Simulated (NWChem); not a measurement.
# Single-point calculation, with input and output: CClF₂NSi (charge +1)

System: CClF₂NSi, charge +1, multiplicity 2.
Method: MP2/cc-pVDZ, UHF (NWChem 7.3.0).

The run did not end well. The geometry is that of the parent species in another charge or spin state. The geometry comes from this level: PBE0-D4/def2-TZVP.

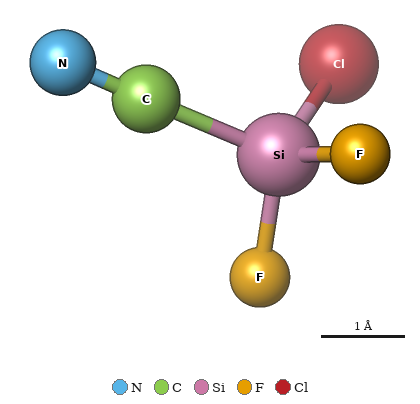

Fig. 1: The input geometry (ball-and-stick view, seen at a tilt). Bond lengths as drawn: Cl–Si 2.00 Å, C–N 1.15 Å, C–Si 1.83 Å and F–Si 1.57 Å.

**The input**
```python
from ase import Atoms
from ase.calculators.nwchem import NWChem

atoms = Atoms(['N', 'C', 'Si', 'F', 'F', 'Cl'], positions=[
    [1.925400, -1.092200, 1.077400],
    [1.030100, -0.609300, 0.540000],
    [-0.394400, 0.176700, -0.290300],
    [-1.487900, -0.920300, -0.527700],
    [0.087600, 0.719200, -1.679000],
    [-1.118900, 1.661900, 0.833400],
])

calc = NWChem(
    label='sp',
    theory='mp2',
    memory='2200 mb',
    basis='cc-pVDZ',
    basispar='spherical bse',
    charge=1,
    scf={'nopen': '1', 'uhf': None, 'thresh': '1e-08', 'maxiter': '80'},
    mp2={'freeze': 'core 14', 'tight': None},
    task='energy',
)
atoms.calc = calc

print(f"energy = {atoms.get_potential_energy():.6f} eV")
```

**File sp.nwi**
```
title "sp"

permanent_dir sp

scratch_dir sp

start sp

geometry units angstrom nocenter noautosym noautoz
  N  1.9254000000000000e+00 -1.0922000000000001e+00 1.0773999999999999e+00
  C  1.0301000000000000e+00 -6.0929999999999995e-01 5.4000000000000004e-01
  Si -3.9439999999999997e-01 1.7670000000000000e-01 -2.9030000000000000e-01
  F  -1.4879000000000000e+00 -9.2030000000000001e-01 -5.2769999999999995e-01
  F  8.7599999999999997e-02 7.1919999999999995e-01 -1.6790000000000000e+00
  Cl -1.1189000000000000e+00 1.6618999999999999e+00 8.3340000000000003e-01
end

charge 1

memory 2200 mb

basis spherical bse noprint
   * library cc-pVDZ
end

scf
  nopen 1
  uhf
  thresh 1e-08
  maxiter 80
end
mp2
  freeze core 14
  tight
end

task mp2 energy
```

Launch command:
```bash
export ASE_NWCHEM_COMMAND="nwchem PREFIX.nwi > PREFIX.nwo"
python run.py
```

**Outcome**

| quantity | value |
| --- | --- |
| outcome | stopped at the time limit |
| basis functions | 92 |
| hardware | 1 thread of Intel Xeon @ 2.50GHz (Skylake/Cascade Lake), 32 GiB of memory available, shared host |
| wall time | 7.4 min |
| peak memory | 0.079 GiB |

**What went wrong**

The run was cut off by its time limit, so the output is incomplete.
